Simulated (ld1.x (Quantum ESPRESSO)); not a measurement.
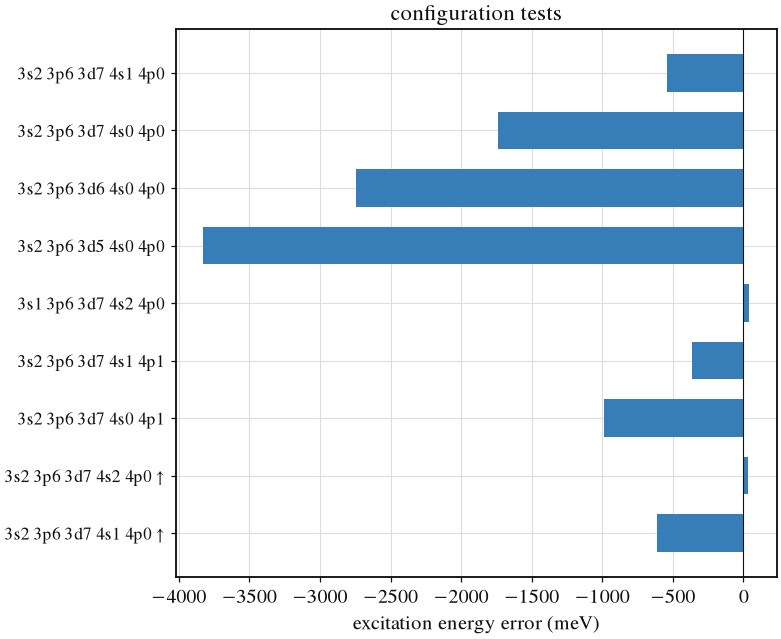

Errors, all-electron minus pseudo, of the energies of valence configurations relative to the unpolarised reference 3s2 3p6 3d7 4s2 4p0. An arrow marks spin-polarised runs filled by Hund’s rule.

- Worst configuration: 3s2 3p6 3d5 4s0 4p0 (charge +4): the error is -3830 meV on an all-electron energy of +118.22 eV relative to the reference, or 3.2 %. Note that the pseudo-atom misses its own reference levels by up to 0.29 eV.
- Errors in meV: 3s2 3p6 3d7 4s1 4p0: -539; 3s2 3p6 3d7 4s0 4p0: -1742; 3s2 3p6 3d6 4s0 4p0: -2745; 3s2 3p6 3d5 4s0 4p0: -3830; 3s1 3p6 3d7 4s2 4p0: +42; 3s2 3p6 3d7 4s1 4p1: -363; 3s2 3p6 3d7 4s0 4p1: -990; 3s2 3p6 3d7 4s2 4p0 ↑: +35; 3s2 3p6 3d7 4s1 4p0 ↑: -613.
- Configurations within 10 meV and within 50 meV: 0 and 2 of 9.

## Pseudopotential generation for Co (part 1 of 2)

Cobalt (Co, Z = 27), core [Ne], reference valence 3s2 3p6 3d7 4s2 4p0, valence charge 17. Computed at this level: TM potential, LDA (PZ), scalar-relativistic, made with ld1.x (Quantum ESPRESSO) 7.5.

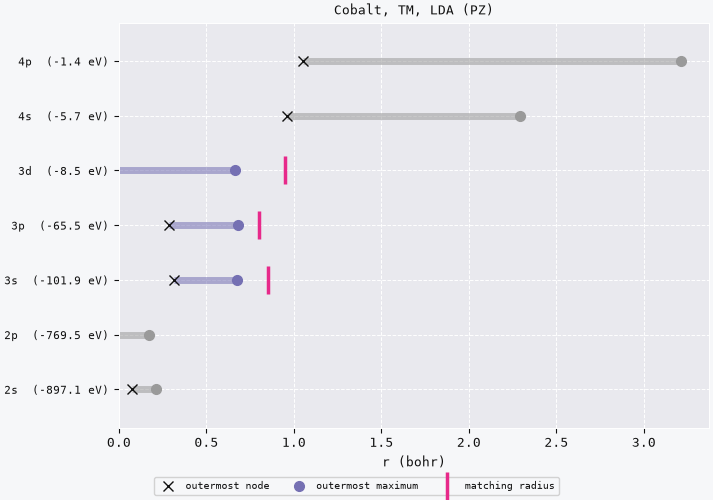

Outer shells of the all-electron reference atom: each bar runs from the outermost node (or the nucleus) to the outermost maximum of u(r); the tick is the radius chosen for the pseudo-wave. Shells without a tick have no pseudo-wave of their own. Levels, nodes and maxima are from ld1.x, scalar-relativistic.

- Radii against the shells: 3s: 0.85 bohr, outside the maximum; 3p: 0.80 bohr, outside the maximum; 3d: 0.95 bohr, outside the maximum.

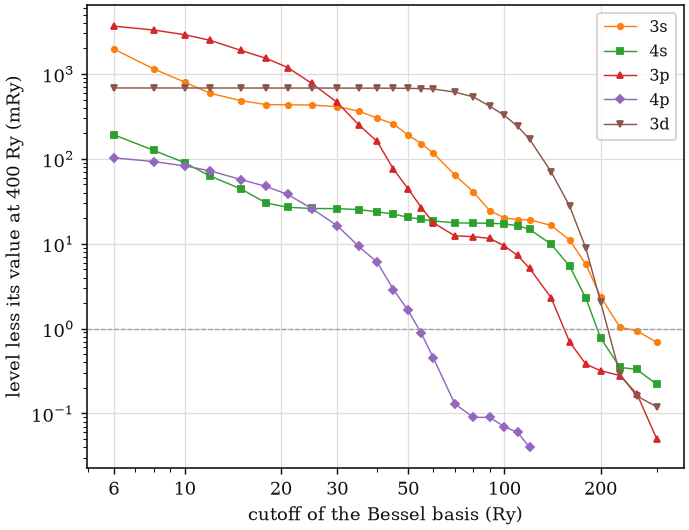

The pseudo-atom Hamiltonian at the reference potential is diagonalised in spherical Bessel functions (20 bohr box) up to the cutoff. Curves: distance of each valence level from its value at 400 Ry.

- Cutoffs for 10 and 1 mRy in the occupation-weighted sum of levels: 230 Ry and over 300 Ry, on the ladder of cutoffs that was run.
- Cutoffs from which each level stays within 1 mRy: 3s: 260 Ry; 4s: 200 Ry; 3p: 160 Ry; 4p: 55 Ry; 3d: 230 Ry. The potential isn't sound: the pseudo-atom misses its own reference levels by up to 0.29 eV.

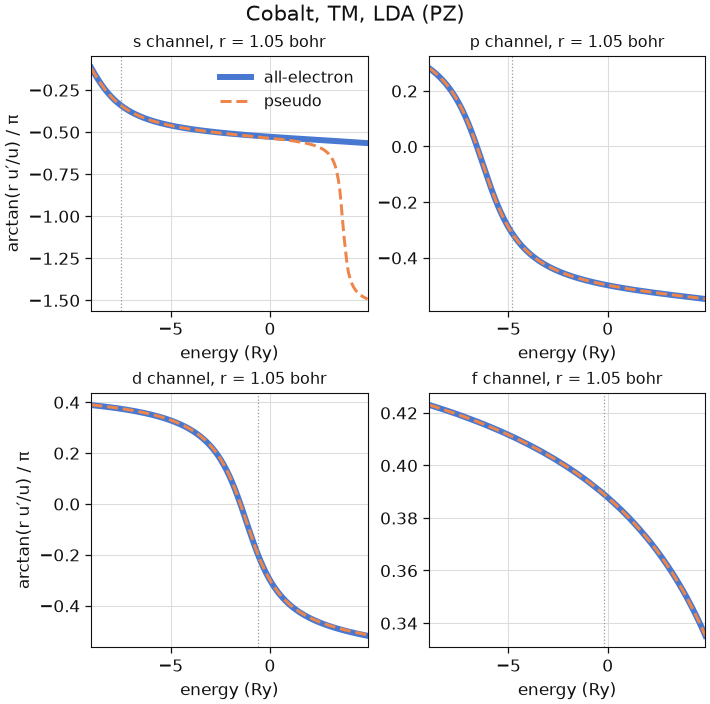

Unwrapped phase arctan(r u′/u) in units of π against energy, all-electron (solid) and pseudo (dashed); the pseudo phase is matched to the all-electron one at the reference energy. Here u = r R(r). The dotted line marks the reference energy of the channel.

- Ghost states: Going away from the reference energies, the phases part by more than π/2 in: s at about 3.7 Ry (above its reference energy, pseudo phase lower). Such a step is either a state that only one of the two atoms has or an ordinary level shifted in energy. The separate test gives: no ghost state below the valence levels in the s, p, f, d channels.
- Range over which the phases agree within 0.05 rad: s: up to about 1.2 Ry; p: over the whole range drawn; d: over the whole range drawn; f: over the whole range drawn.
- Poles, where the radial function vanishes at the test radius: s: all-electron at -2.8 Ry, pseudo at -3.0 Ry; p: all-electron at 0.1 Ry, pseudo at 0.1 Ry; d: all-electron at 3.8 Ry, pseudo at 4.0 Ry; f: all-electron at no energy in the range, pseudo at no energy in the range.

These pictures come from the run below.

Input:
```
 &input
   title='Co', zed=27., rel=1, dft='PZ', iswitch=3,
   config='[Ar] 3d7 4s2 4p0 4f-2',
   nld=4, rlderiv=1.05, eminld=-9.0, emaxld=5.0, deld=0.04
 /
 &inputp
   pseudotype=2, tm=.true., lloc=2,
   nlcc=.true.,
   file_pseudopw='Co.UPF', file_wfcaegen='ae.wfc', file_wfcncgen='nc.wfc', file_beta='beta', file_chi='chi'
 /
4
3S  1  0   2.00   0.00  0.85  0.85  0.0
3P  2  1   6.00   0.00  0.80  0.80  0.0
4F  4  3  -2.00  -0.20  0.85  0.85  0.0
3D  3  2   7.00   0.00  0.95  0.95  0.0
 &test
   configts(1)='3s2 3p6 3d7 4s2 4p0'
 /
```

Input of the test run:
```
 &input
   title='Co', zed=27., rel=1, dft='PZ', iswitch=2,
   config='[Ar] 3d7 4s2 4p0 4f-2'
 /
 &test
   file_pseudo='Co.UPF', nconf=10,
   configts(1)='3s2 3p6 3d7 4s2 4p0',
   configts(2)='3s2 3p6 3d7 4s1 4p0',
   configts(3)='3s2 3p6 3d7 4s0 4p0',
   configts(4)='3s2 3p6 3d6 4s0 4p0',
   configts(5)='3s2 3p6 3d5 4s0 4p0',
   configts(6)='3s1 3p6 3d7 4s2 4p0',
   configts(7)='3s2 3p6 3d7 4s1 4p1',
   configts(8)='3s2 3p6 3d7 4s0 4p1',
   configts(9)='3s2 3p6 3d7 4s2 4p0', lsdts(9)=1,
   configts(10)='3s2 3p6 3d7 4s1 4p0', lsdts(10)=1
 /
```

Command:
```bash
ld1.x < Co.in > Co.out
```

The program's output:
```
     Program LD1 v.7.5
     --------------------------- All-electron run ----------------------------

     Co
     scalar relativistic calculation

     atomic number is 27.00
     dft =PZ   lsd =0 sic =0 latt =0  beta=0.20 tr2=1.0E-14
     Exchange-correlation= PZ
                           (   1   1   0   0   0   0   0)
     mesh =1193 r(mesh) =  99.89935 a.u. xmin = -7.00 dx = 0.01250
     1 Ry =  13.60569312 eV, c = 137.03599908

     n l     nl                  e(Ry)          e(Ha)          e(eV)
     1 0     1S 1( 2.00)      -556.8808      -278.4404     -7576.7497
     2 0     2S 1( 2.00)       -65.9353       -32.9676      -897.0949
     2 1     2P 1( 6.00)       -56.5540       -28.2770      -769.4561
     3 0     3S 1( 2.00)        -7.4873        -3.7436      -101.8698
     3 1     3P 1( 6.00)        -4.8151        -2.4075       -65.5123
     3 2     3D 1( 7.00)        -0.6217        -0.3109        -8.4589
     4 0     4S 1( 2.00)        -0.4175        -0.2087        -5.6803
     4 1     4P 1( 0.00)        -0.1022        -0.0511        -1.3908

     final scf error:  4.4E-15 reached in  25 iterations

     Etot =   -2781.547307 Ry,   -1390.773653 Ha,  -37844.879062 eV

     Ekin =    2816.209536 Ry,    1408.104768 Ha,   38316.482721 eV
     Encl =   -6668.364810 Ry,   -3334.182405 Ha,  -90727.725233 eV
     Eh   =    1184.397073 Ry,     592.198537 Ha,   16114.543115 eV
     Exc  =    -113.789107 Ry,     -56.894553 Ha,   -1548.179664 eV

     normalization and overlap integrals

     s(1S/1S) =  1.000000  <r> =   0.0563  <r2> =    0.0043  r(max) =   0.0370
     s(2S/2S) =  1.000000  <r> =   0.2560  <r2> =    0.0774  r(max) =   0.2131
     s(2P/2P) =  1.000000  <r> =   0.2252  <r2> =    0.0623  r(max) =   0.1723
     s(3S/3S) =  1.000000  <r> =   0.7752  <r2> =    0.6947  r(max) =   0.6731
     s(3P/3P) =  1.000000  <r> =   0.8170  <r2> =    0.7891  r(max) =   0.6816
     s(3D/3D) =  1.000000  <r> =   1.0712  <r2> =    1.5565  r(max) =   0.6648
     s(4S/4S) =  1.000000  <r> =   2.8687  <r2> =    9.6029  r(max) =   2.2914
     s(4P/4P) =  1.000000  <r> =   4.2636  <r2> =   21.9500  r(max) =   3.2113

     ------------------------ End of All-electron run ------------------------

     --------------------- Generating NC pseudopotential ---------------------

      Generating local pot.: lloc=2, matching radius rcloc =   0.9500

      Computing core charge for nlcc:

       r > 0.37 : true rho core
       r < 0.37 : rho core = a sin(br)/r    a=  55.34  b=   7.10

      Integrated core pseudo-charge :   5.91

      Wfc   3S  rcut= 0.843  Using Troullier-Martins method

      Wfc   3P  rcut= 0.802  Using Troullier-Martins method

      Wfc   4F  rcut= 0.843  Using Troullier-Martins method

     ------------------- End of pseudopotential generation -------------------

     --------------------------- All-electron run ----------------------------

     Co
     scalar relativistic calculation

     atomic number is 27.00
     dft =PZ   lsd =0 sic =0 latt =0  beta=0.20 tr2=1.0E-14
     Exchange-correlation= PZ
                           (   1   1   0   0   0   0   0)
     mesh =1193 r(mesh) =  99.89935 a.u. xmin = -7.00 dx = 0.01250
     1 Ry =  13.60569312 eV, c = 137.03599908

     n l     nl                  e(Ry)          e(Ha)          e(eV)
     1 0     1S 1( 2.00)      -556.8808      -278.4404     -7576.7497
     2 0     2S 1( 2.00)       -65.9353       -32.9676      -897.0949
     2 1     2P 1( 6.00)       -56.5540       -28.2770      -769.4561
     3 0     3S 1( 2.00)        -7.4873        -3.7436      -101.8698
     3 1     3P 1( 6.00)        -4.8151        -2.4075       -65.5123
     3 2     3D 1( 7.00)        -0.6217        -0.3109        -8.4589
     4 0     4S 1( 2.00)        -0.4175        -0.2087        -5.6803
     4 1     4P 1( 0.00)        -0.1022        -0.0511        -1.3908

     final scf error:  4.4E-15 reached in  25 iterations

     Etot =   -2781.547307 Ry,   -1390.773653 Ha,  -37844.879062 eV

     Ekin =    2816.209536 Ry,    1408.104768 Ha,   38316.482721 eV
     Encl =   -6668.364810 Ry,   -3334.182405 Ha,  -90727.725233 eV
     Eh   =    1184.397073 Ry,     592.198537 Ha,   16114.543115 eV
     Exc  =    -113.789107 Ry,     -56.894553 Ha,   -1548.179664 eV

     normalization and overlap integrals

     s(1S/1S) =  1.000000  <r> =   0.0563  <r2> =    0.0043  r(max) =   0.0370
     s(2S/2S) =  1.000000  <r> =   0.2560  <r2> =    0.0774  r(max) =   0.2131
     s(2P/2P) =  1.000000  <r> =   0.2252  <r2> =    0.0623  r(max) =   0.1723
     s(3S/3S) =  1.000000  <r> =   0.7752  <r2> =    0.6947  r(max) =   0.6731
     s(3P/3P) =  1.000000  <r> =   0.8170  <r2> =    0.7891  r(max) =   0.6816
     s(3D/3D) =  1.000000  <r> =   1.0712  <r2> =    1.5565  r(max) =   0.6648
     s(4S/4S) =  1.000000  <r> =   2.8687  <r2> =    9.6029  r(max) =   2.2914
     s(4P/4P) =  1.000000  <r> =   4.2636  <r2> =   21.9500  r(max) =   3.2113

     ------------------------ End of All-electron run ------------------------

     Computing logarithmic derivative in   1.04910
     Computing logarithmic derivative in   1.04910
     Computing the partial wave expansion
     R is outside the sphere for l=    0 j= 0.00
     R is outside the sphere for l=    1 j= 0.00
       no projector for channel:   2
     R is outside the sphere for l=    3 j= 0.00

     ---------------------- Testing the pseudopotential ----------------------

     Co
     scalar relativistic calculation

     atomic number is 27.00   valence charge is 17.00
     dft =PZ   lsd =0 sic =0 latt =0  beta=0.20 tr2=1.0E-14
     mesh =1193 r(mesh) =  99.89935 xmin = -7.00 dx = 0.01250

     n l     nl             e AE (Ry)        e PS (Ry)    De AE-PS (Ry)
     1 0     3S   1( 2.00)       -7.48729       -7.48746        0.00017
     2 1     3P   1( 6.00)       -4.81507       -4.81522        0.00015
     3 2     3D   1( 7.00)       -0.62172       -0.62171       -0.00001
     2 0     4S   1( 2.00)       -0.41749       -0.43910        0.02161  !
     3 1     4P   1( 0.00)       -0.10222       -0.10190       -0.00032

     eps = 2.0E-15  iter = 17

     Etot =   -2781.547307 Ry,   -1390.773653 Ha,  -37844.879062 eV
     Etotps =  -306.761704 Ry,    -153.380852 Ha,   -4173.705605 eV

     Ekin =     163.671709 Ry,      81.835855 Ha,    2226.867047 eV
     Encl =    -723.307678 Ry,    -361.653839 Ha,   -9841.102303 eV
     Ehrt =     251.025712 Ry,     125.512856 Ha,    3415.378805 eV
     Ecxc =     -46.871330 Ry,     -23.435665 Ha,    -637.716934 eV
     (Ecc =     -14.472723 Ry,      -7.236361 Ha,    -196.911424 eV)
     Epseu=      48.719883 Ry,      24.359942 Ha,     662.867780 eV

     ---------------------- End of pseudopotential test ----------------------
```

Output of the test run (extracts):
```
     ---------------------- Testing the pseudopotential ----------------------

     Co
     scalar relativistic calculation

     atomic number is 27.00   valence charge is 17.00
     dft =PZ   lsd =0 sic =0 latt =0  beta=0.20 tr2=1.0E-14
     mesh =1193 r(mesh) =  99.89935 xmin = -7.00 dx = 0.01250

     n l     nl             e AE (Ry)        e PS (Ry)    De AE-PS (Ry)
     1 0     3S   1( 2.00)       -7.48729       -7.48746        0.00017
     2 1     3P   1( 6.00)       -4.81507       -4.81522        0.00015
     3 2     3D   1( 7.00)       -0.62172       -0.62171       -0.00001
     2 0     4S   1( 2.00)       -0.41749       -0.43910        0.02161  !
     3 1     4P   1( 0.00)       -0.10222       -0.10190       -0.00032

     eps = 1.7E-15  iter = 17

     Etot =   -2781.547307 Ry,   -1390.773653 Ha,  -37844.879062 eV
     Etotps =  -306.761704 Ry,    -153.380852 Ha,   -4173.705607 eV

     Ekin =     163.671709 Ry,      81.835854 Ha,    2226.867044 eV
     Encl =    -723.307678 Ry,    -361.653839 Ha,   -9841.102304 eV
     Ehrt =     251.025712 Ry,     125.512856 Ha,    3415.378808 eV
     Ecxc =     -46.871330 Ry,     -23.435665 Ha,    -637.716934 eV
     (Ecc =     -14.472723 Ry,      -7.236361 Ha,    -196.911424 eV)
     Epseu=      48.719883 Ry,      24.359942 Ha,     662.867778 eV

     ---------------------- End of pseudopotential test ----------------------

     ---------------------- Testing the pseudopotential ----------------------

     Co
     scalar relativistic calculation

     atomic number is 27.00   valence charge is 17.00
     dft =PZ   lsd =0 sic =0 latt =0  beta=0.20 tr2=1.0E-14
     mesh =1193 r(mesh) =  99.89935 xmin = -7.00 dx = 0.01250

     n l     nl             e AE (Ry)        e PS (Ry)    De AE-PS (Ry)
     1 0     3S   1( 2.00)       -8.14148       -8.17219        0.03072  !
     2 1     3P   1( 6.00)       -5.46999       -5.50012        0.03013  !
     3 2     3D   1( 7.00)       -1.27044       -1.30012        0.02967  !
     2 0     4S   1( 1.00)       -0.96136       -1.02113        0.05977  !
     3 1     4P   1( 0.00)       -0.56452       -0.59694        0.03241  !

     eps = 6.7E-15  iter = 22

     Etot =   -2780.864088 Ry,   -1390.432044 Ha,  -37835.583398 eV
     Etotps =  -306.038835 Ry,    -153.019417 Ha,   -4163.870467 eV
     dEtot_ae =       0.683219 Ry
     dEtot_ps =       0.722869 Ry,   Delta E=      -0.039651 Ry

     Ekin =     164.310095 Ry,      82.155048 Ha,    2235.552736 eV
     Encl =    -711.611851 Ry,    -355.805925 Ha,   -9681.972464 eV
     Ehrt =     239.853394 Ry,     119.926697 Ha,    3263.371670 eV
     Ecxc =     -46.341342 Ry,     -23.170671 Ha,    -630.506077 eV
     (Ecc =     -14.472723 Ry,      -7.236361 Ha,    -196.911424 eV)
     Epseu=      47.750869 Ry,      23.875434 Ha,     649.683668 eV

     ---------------------- End of pseudopotential test ----------------------

     ---------------------- Testing the pseudopotential ----------------------

     Co
     scalar relativistic calculation

     atomic number is 27.00   valence charge is 17.00
     dft =PZ   lsd =0 sic =0 latt =0  beta=0.20 tr2=1.0E-14
     mesh =1193 r(mesh) =  99.89935 xmin = -7.00 dx = 0.01250

     n l     nl             e AE (Ry)        e PS (Ry)    De AE-PS (Ry)
     1 0     3S   1( 2.00)       -8.89567       -8.96676        0.07109  !
     2 1     3P   1( 6.00)       -6.22460       -6.29395        0.06935  !
     3 2     3D   1( 7.00)       -2.01329       -2.08247        0.06917  !
     2 0     4S   1( 0.00)       -1.55191       -1.67769        0.12578  !
     3 1     4P   1( 0.00)       -1.08071       -1.17947        0.09876  !

     eps = 2.5E-16  iter = 17

     Etot =   -2779.608381 Ry,   -1389.804191 Ha,  -37818.498637 eV
     Etotps =  -304.694776 Ry,    -152.347388 Ha,   -4145.583624 eV
     dEtot_ae =       1.938925 Ry
     dEtot_ps =       2.066928 Ry,   Delta E=      -0.128002 Ry

     Ekin =     165.039817 Ry,      82.519908 Ha,    2245.481099 eV
     Encl =    -697.774742 Ry,    -348.887371 Ha,   -9493.709004 eV
     Ehrt =     227.626795 Ry,     113.813397 Ha,    3097.020314 eV
     Ecxc =     -45.732691 Ry,     -22.866346 Ha,    -622.224966 eV
     (Ecc =     -14.472723 Ry,      -7.236361 Ha,    -196.911424 eV)
     Epseu=      46.146045 Ry,      23.073023 Ha,     627.848932 eV

     ---------------------- End of pseudopotential test ----------------------

     ---------------------- Testing the pseudopotential ----------------------

     Co
     scalar relativistic calculation

     atomic number is 27.00   valence charge is 17.00
     dft =PZ   lsd =0 sic =0 latt =0  beta=0.20 tr2=1.0E-14
     mesh =1193 r(mesh) =  99.89935 xmin = -7.00 dx = 0.01250

     n l     nl             e AE (Ry)        e PS (Ry)    De AE-PS (Ry)
     1 0     3S   1( 2.00)      -10.30898      -10.38860        0.07962  !
     2 1     3P   1( 6.00)       -7.62118       -7.69913        0.07795  !
     3 2     3D   1( 6.00)       -3.34237       -3.41965        0.07729  !
     2 0     4S   1( 0.00)       -2.38572       -2.57037        0.18465  !
     3 1     4P   1( 0.00)       -1.81850       -1.94626        0.12776  !

     eps = 2.3E-15  iter = 15

     Etot =   -2776.948577 Ry,   -1388.474288 Ha,  -37782.310154 eV
     Etotps =  -301.961230 Ry,    -150.980615 Ha,   -4108.391834 eV
     dEtot_ae =       4.598730 Ry
     dEtot_ps =       4.800474 Ry,   Delta E=      -0.201744 Ry

     Ekin =     159.467064 Ry,      79.733532 Ha,    2169.659942 eV
     Encl =    -671.724281 Ry,    -335.862140 Ha,   -9139.274427 eV
     Ehrt =     207.303913 Ry,     103.651956 Ha,    2820.513418 eV
     Ecxc =     -44.352902 Ry,     -22.176451 Ha,    -603.451969 eV
     (Ecc =     -14.472723 Ry,      -7.236361 Ha,    -196.911424 eV)
     Epseu=      47.344975 Ry,      23.672488 Ha,     644.161203 eV

     ---------------------- End of pseudopotential test ----------------------
```

(Continued in part 2.) Outcome of the run: generated; the pseudo-atom misses its reference levels by up to 0.29 eV (4s, which has no pseudo-wave of its own).

Run time: the run behind this took 1.9 s of wall time on one thread (processor not recorded).
